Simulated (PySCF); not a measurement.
C6H9FO: excited-state calculation

C6H9FO, computed with TDDFT PBE0/def2-SVPD, vertical, gas phase, core orbitals frozen in the response (PySCF 2.14.0).

The geometry comes from this level: GFN2-xTB.

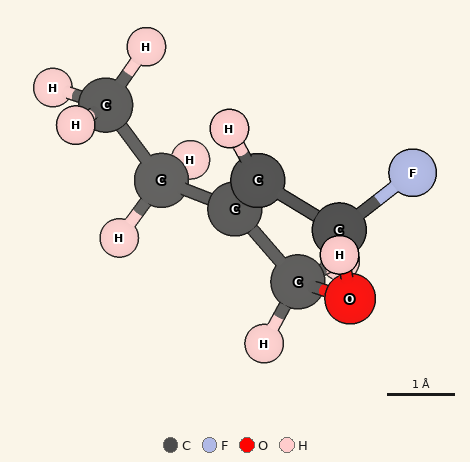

*The structure as given in the input (ball-and-stick view, seen at a tilt).*

**Input file**
```
{"job": {"kind": "uv", "xc": "PBE0", "basis": "def2-SVPD", "nstates": 6, "ntriplets": 2}, "charge": 0, "multiplicity": 1}
C      2.282709     0.510572     0.303925
C      1.360326    -0.516846    -0.339239
C     -0.084839    -0.198453    -0.172487
C     -0.680053     0.828819     0.420521
C     -2.165533     0.631573     0.344066
F     -2.646219     0.279876     1.612991
O     -2.372241    -0.404720    -0.538116
C     -1.149562    -1.108823    -0.727066
H      2.116660     1.494102    -0.127739
H      3.321549     0.233903     0.142728
H      2.102653     0.565628     1.374169
H      1.547137    -1.504469     0.092875
H      1.576653    -0.592174    -1.409371
H     -0.247518     1.657265     0.944053
H     -2.763387     1.506975     0.059092
H     -1.034223    -1.303296    -1.797375
H     -1.171109    -2.067904    -0.192937
```

The first line tells a small driver script what to run in PySCF; the rest is the geometry in Å.

Machine: 1 CPU thread, shared host.

Command:
```bash
OMP_NUM_THREADS=1 python <driver script> task.json out
```

**What the program printed**
```
coarse grid: 14272 points
cycle   1  E = -408.2129767764  dE =  1.096e+00  |g| = 6.893e-01  |ddm| = 6.598e+00
cycle   2  E = -408.1400674432  dE =  7.291e-02  |g| = 9.634e-01  |ddm| = 2.095e+00
cycle   3  E = -408.3060445931  dE = -1.660e-01  |g| = 7.821e-02  |ddm| = 1.141e+00
cycle   4  E = -408.3070722699  dE = -1.028e-03  |g| = 3.508e-02  |ddm| = 1.793e-01
cycle   5  E = -408.3073725582  dE = -3.003e-04  |g| = 6.643e-03  |ddm| = 8.186e-02
cycle   6  E = -408.3073797520  dE = -7.194e-06  |g| = 3.893e-03  |ddm| = 1.851e-02
cycle   7  E = -408.3073831495  dE = -3.397e-06  |g| = 4.819e-04  |ddm| = 6.533e-03
final grid: 138408 points
cycle   8  E = -408.3733872962  dE = -4.482e-05  |g| = 1.085e-02  |ddm| = 1.895e-01
cycle   9  E = -408.3733678262  dE =  1.947e-05  |g| = 1.502e-02  |ddm| = 3.807e-02
cycle  10  E = -408.3734119689  dE = -4.414e-05  |g| = 1.334e-03  |ddm| = 2.015e-02
cycle  11  E = -408.3734123542  dE = -3.853e-07  |g| = 2.249e-04  |ddm| = 2.248e-03
cycle  12  E = -408.3734123621  dE = -7.932e-09  |g| = 1.178e-04  |ddm| = 5.949e-04
cycle  13  E = -408.3734123644  dE = -2.312e-09  |g| = 3.228e-05  |ddm| = 1.709e-04
cycle  14  E = -408.3734123646  dE = -2.010e-10  |g| = 7.206e-06  |ddm| = 6.723e-05
```

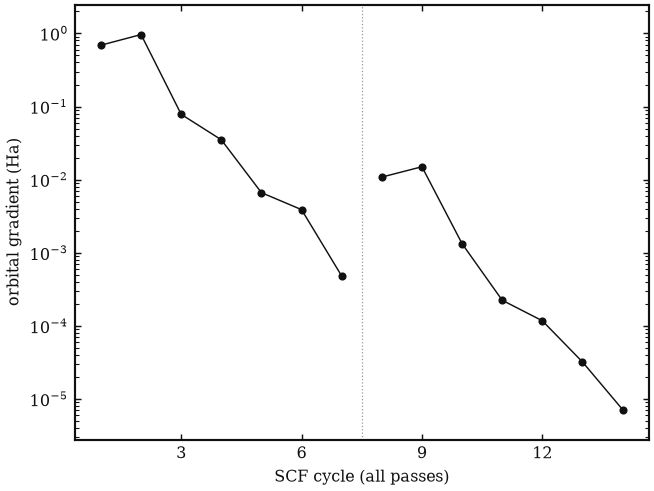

*Convergence of the self-consistent field: orbital gradient against the SCF cycle. The dotted line marks the change from a coarse to the final integration grid.*

The first 7 cycles use a coarse grid, the final grid takes over at cycle 8, and the field converges after 14 cycles in all.

```
converged SCF energy = -408.3734123646

Static polarisability (au): isotropic 73.477, principal 58.585 74.619 87.227

Singlet excitations
state   eV       nm        f      main configurations
  1   6.8868    180.0   0.10968   H-1->L 0.67, H->L 0.31
  2   7.1118    174.3   0.17956   H->L 0.55, H-1->L 0.29, H->L+1 0.10
  3   7.1279    173.9   0.02663   H->L+1 0.87
  4   7.6564    161.9   0.02206   H-2->L 0.95
  5   7.7170    160.7   0.01890   H->L+2 0.69, H->L+3 0.28
  6   7.8552    157.8   0.00608   H->L+3 0.44, H-1->L+1 0.32, H->L+2 0.18

Triplet excitations (Tamm-Dancoff, eV): 4.4081 6.6754
```

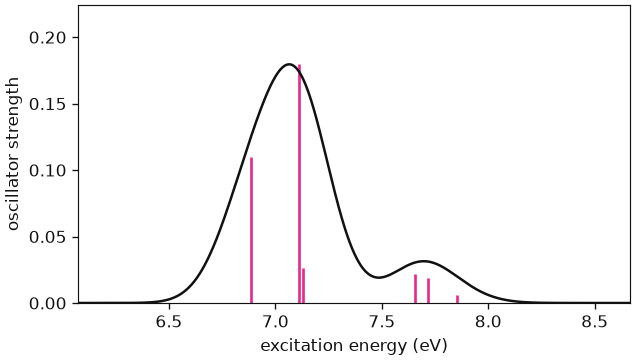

*Computed excitations as sticks (degenerate states added up, dark ones marked on the axis), with a Gaussian envelope of 0.35 eV full width at half maximum, scaled to the tallest.*

Of the 6 states the lowest lies at 6.89 eV (f = 0.110); the strongest line is at 7.11 eV, or 174 nm (f = 0.180).

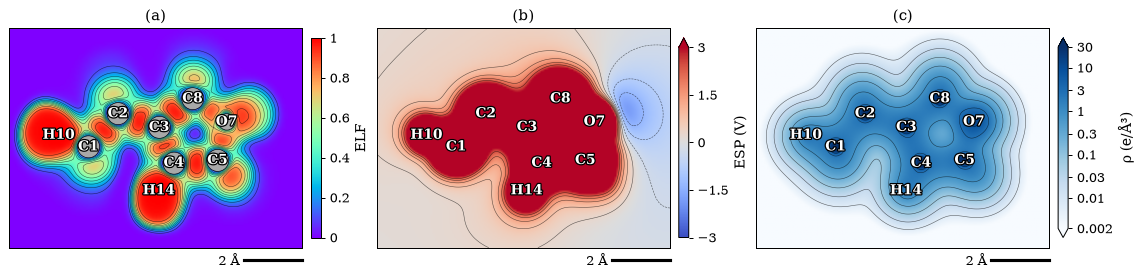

*(a) electron localisation function; (b) electrostatic potential; (c) electron density on the plane of atoms C4, C3 and C8. Grey discs, where drawn, cover atomic cores.*

C–O (1.38 Å): ρ at the midpoint is about 2.3 e/Å³, with its minimum of 1.9 e/Å³ about 0.5 Å from C; the ELF peaks at about 0.90 between the atoms, which marks a shared but strongly polarised pair.

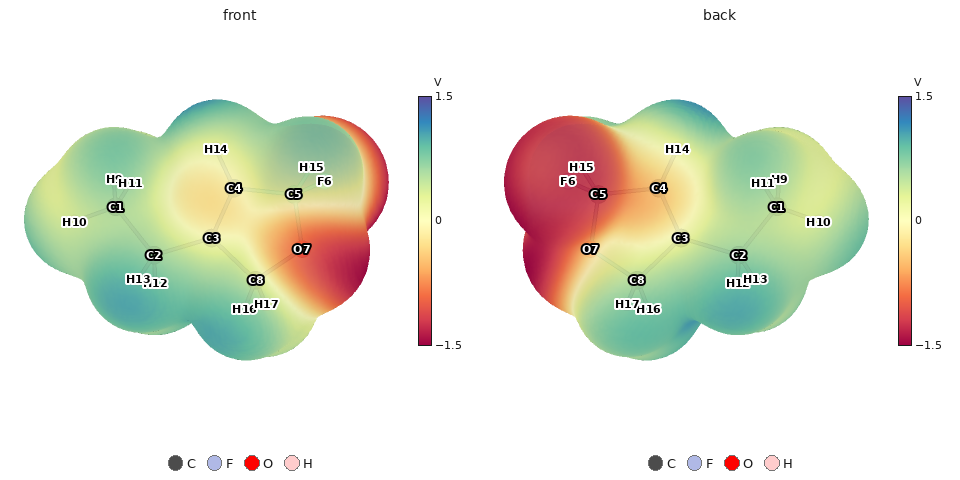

*The molecular electrostatic potential painted on the density surface at 0.002 e/bohr³, seen at a tilt and from behind; red is negative and blue positive.*

**Key numbers**

```tsv
quantity	value
outcome	converged
total energy	−408.373412 hartree
HOMO	−7.70 eV
LUMO	−0.15 eV
dipole moment	3.47 D
mean polarisability	73.48 a.u.
lowest singlet excitation	6.89 eV
wall time	48 s
peak memory	0.92 GiB
```

Hardware used: one thread of Arm Neoverse V2. The machine was shared with other jobs.
